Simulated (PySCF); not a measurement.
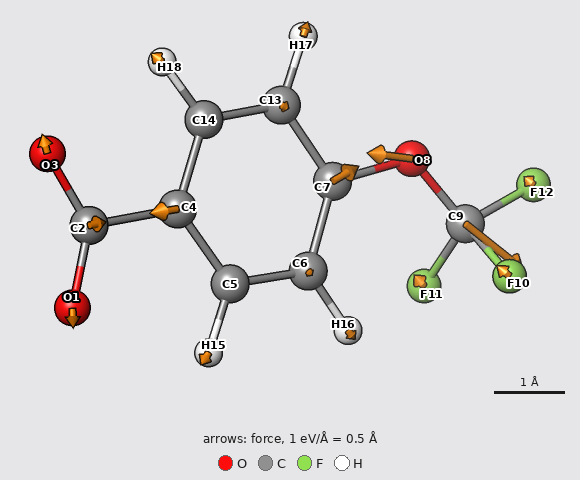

Starting geometry of C8H4F3O3 (charge −1) with the computed forces as orange arrows. The picture is a ball-and-stick view, seen at a tilt.

The start comes from GFN2-xTB.

All numbers below come from PySCF, PBE0-D3(BJ)/def2-SVP geometry optimisation, gas phase. 

Question: Is this structure relaxed? If not, where do the atoms go?

Answer: It isn't relaxed: the largest force vector, on C9, is 2.43 eV/Å. The final displacements have little in common with the starting forces (cosine between the two patterns 0.05). The largest move after the best rigid fit is that of F10, 0.50 Å. Largest moves by element: F 0.50 Å, H 0.37 Å, O 0.33 Å, C 0.24 Å. Some distances before and after: C7–O8 1.440 → 1.404 Å, O8–C9 1.296 → 1.326 Å, C2–C4 1.578 → 1.552 Å, C9–F10 1.353 → 1.334 Å. Among the angles between lasting bonds that change: F10–C9–F12 105.2° → 108.0°, O8–C9–F11 115.8° → 113.4°, O8–C9–F10 115.8° → 113.6°. Among other motions, torsion angles change about C7–O8 by about 30°. The energy falls by 2.72 kcal/mol in 15 geometry steps.

Limits of the set-up: the basis has no diffuse functions, which an anion needs.

Run time: the PBE0-D3(BJ)/def2-SVP geometry optimisation behind this (18 atoms in its input) took 18 min of wall time on one thread (processor not recorded).
